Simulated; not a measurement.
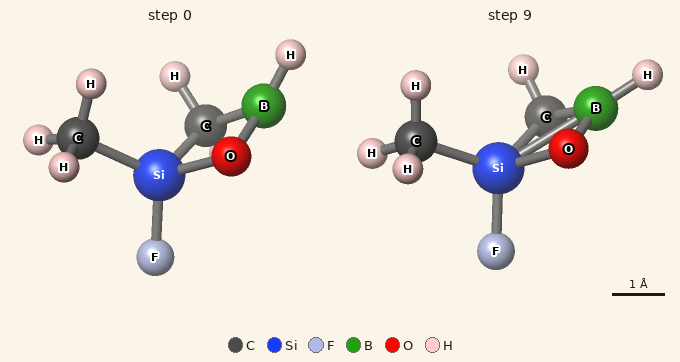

The structure of C₂H₆BFOSi (coarse preliminary run) before (left) and after (right) a relaxation, at one scale.

A ball-and-stick model, seen at a tilt.

The start comes from a force field.

Theory: RKS PBE-D4/def2-SVP.

Input file:
```yaml
crystal:
  periodic: [false, false, false]
  atoms:
    - {symbol: C, position_ang: [-0.665300, -1.092500, 1.335900]}
    - {symbol: Si, position_ang: [0.523500, 0.119200, 0.563000]}
    - {symbol: F, position_ang: [1.989400, 0.245500, 1.320200]}
    - {symbol: C, position_ang: [0.682300, 0.100100, -1.216800]}
    - {symbol: B, position_ang: [-0.174300, 1.497500, -1.336400]}
    - {symbol: O, position_ang: [-0.138800, 1.650900, 0.181100]}
    - {symbol: H, position_ang: [-0.282500, -2.078000, 1.304700]}
    - {symbol: H, position_ang: [-1.622500, -0.991000, 0.741300]}
    - {symbol: H, position_ang: [-0.902900, -0.731700, 2.416800]}
    - {symbol: H, position_ang: [1.651000, 0.164400, -1.567800]}
    - {symbol: H, position_ang: [0.017000, -0.746500, -1.632900]}
    - {symbol: H, position_ang: [-0.999900, 1.807000, -2.075100]}
basis:
  gaussian: {orbitals: def2-SVP}
hamiltonian: {xc: pbe, dispersion: d4}
relax: {f_tol: 0.03, max_steps: 200}
```

Command:
```bash
dft run in.yaml --threads 4 --pin off --events-out ev --progress --plain --max-ram 10444MiB
```

Question: Describe what moved and what it gained.

Answer: After 7 accepted moves (9 points after the start) the energy has fallen by 38.2 kcal/mol. The largest force component goes from 6 to 0.018 eV/Å. The line search rejected the trial steps at points 4, 8 of the run, counted from 0. The atom that moves furthest after the best rigid fit is H12 (0.51 Å). Largest moves by element: H 0.51 Å, C 0.20 Å, F 0.19 Å, O 0.18 Å, B 0.17 Å, Si 0.14 Å. Some distances before and after: Si2–B5 2.448 → 2.230 Å, B5–O6 1.526 → 1.382 Å, Si2–C4 1.787 → 1.868 Å, C4–H10 1.032 → 1.110 Å. Among the angles between lasting bonds that change: C4–B5–O6 90.1° → 106.6°, Si2–C4–H11 108.4° → 121.0°, Si2–C4–B5 91.0° → 79.4°.

Time and hardware: the run behind this (12 atoms in its input) needed 18 s of wall time on 4 threads of Arm Neoverse V1. The host was shared, so the time is rough. The program was a development build.
